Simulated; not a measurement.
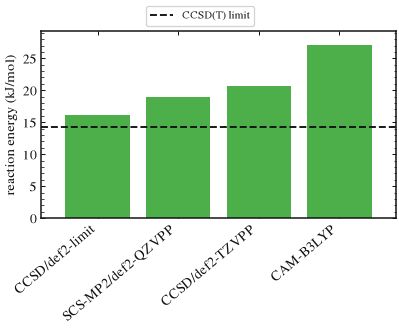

Electronic reaction energy of CH₅AlO₃ (C[O][Al]([OH])[OH]) + H₂Se ([SeH2]) → AlH₃SeO₂ ([OH][Al]([OH])[SeH]) + CH₄O (CO) (SMILES in brackets) at several levels (functionals in def2-TZVPP unless a basis is named), isolated molecules at PBE0-D4 triple-zeta geometries, minima by their frequencies, no zero-point or thermal terms. The line is frozen-core CCSD(T) at the basis limit (MP2 extrapolated from triple and quadruple zeta, plus CCSD(T) less MP2 in a smaller set). The distance of SCS-MP2/def2-QZVPP and CCSD/def2-TZVPP to the limit includes basis error. The limit lies 4.6 kJ/mol from CCSD(T)/def2-TZVPP, so the line itself is uncertain by a part of that.

**What range do the values span, the line included?**

From 14.3 kJ/mol (CCSD(T) limit) to 27.1 kJ/mol (CAM-B3LYP).

**Give the values.**

```
             level  kJ/mol  less CCSD(T) limit
   CCSD/def2-limit    16.1                 1.8
SCS-MP2/def2-QZVPP    19.0                 4.7
   CCSD/def2-TZVPP    20.7                 6.3
         CAM-B3LYP    27.1                12.7
     CCSD(T) limit    14.3                 0.0
```

Caveats: no scalar relativity up to krypton; outer-core shells are correlated without core-valence functions, which makes the correlated values less sure; one conformer of each flexible molecule.
